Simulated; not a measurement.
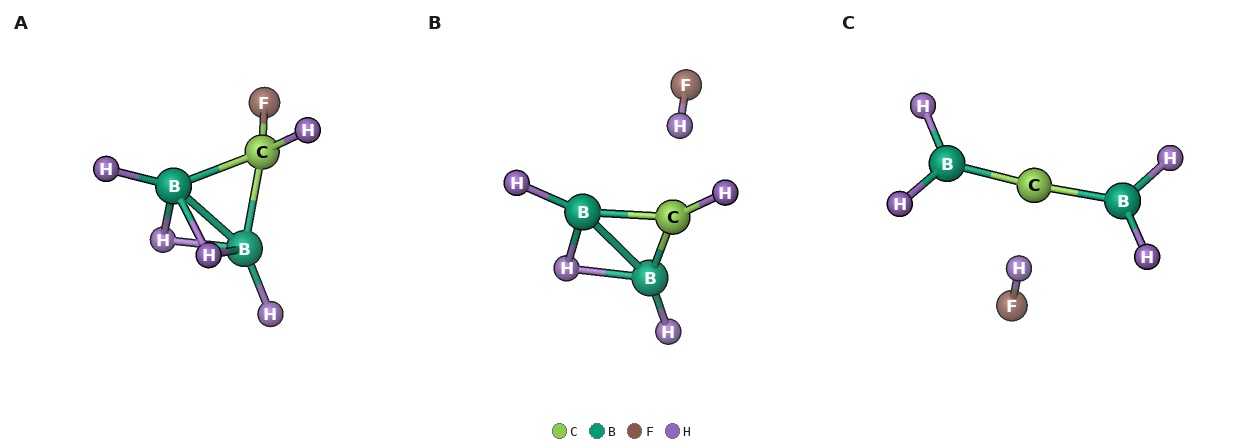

3 stationary structures of one formula. Geometries: PBE0-D4/def2-TZVP. Electronic energies: r2SCAN-D4/def2-TZVPP, without zero-point energy. No frequency run is at hand to confirm each as a minimum. Each is one conformer, not always the lowest.

Which is lowest in energy, and by how much?

B is lowest; A lies 0.678 eV above it, C lies 1.624 eV above it.

Timing: 3 timed runs behind this (r2SCAN-D4/def2-TZVPP; inputs of 9 atoms) needed 3.3 to 4 s of wall time each, on 2 threads of Arm Neoverse V1. The hosts were shared, so the times are rough. The program was a development build.
